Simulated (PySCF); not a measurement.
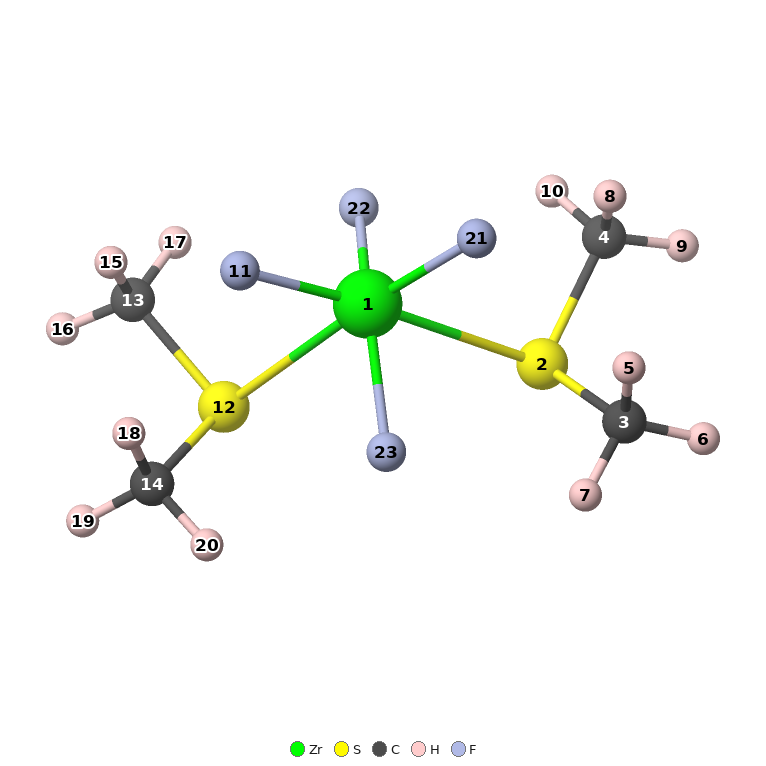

Numbered structure. The species is neutral and a spin singlet. The computed structure is the end point of a PBE0-D3(BJ)/def2-SVP optimisation. No frequency run is at hand to confirm it as a minimum.

Give these bond angles: S2–Zr1–F11, S2–Zr1–S12, S2–Zr1–F22, S2–C3–H5, S2–C4–H10, C3–S2–C4, F11–Zr1–F21, S12–C13–H15, S12–C13–H16, S12–C13–H17, C13–S12–C14, F22–Zr1–F23.

```csv
angle,degrees
S2–Zr1–F11,174.3
S2–Zr1–S12,92.1
S2–Zr1–F22,77.1
S2–C3–H5,109.7
S2–C4–H10,106.4
C3–S2–C4,101.4
F11–Zr1–F21,103.4
S12–C13–H15,109.8
S12–C13–H16,110.3
S12–C13–H17,106.4
C13–S12–C14,101.4
F22–Zr1–F23,142.0
```

Cost: the PBE0-D3(BJ)/def2-SVP geometry optimisation behind this (23 atoms in its input) took 4.5 min on 2 threads of Intel Xeon 6975P-C, with a peak memory of 1.5 GiB. The host was shared with other jobs.
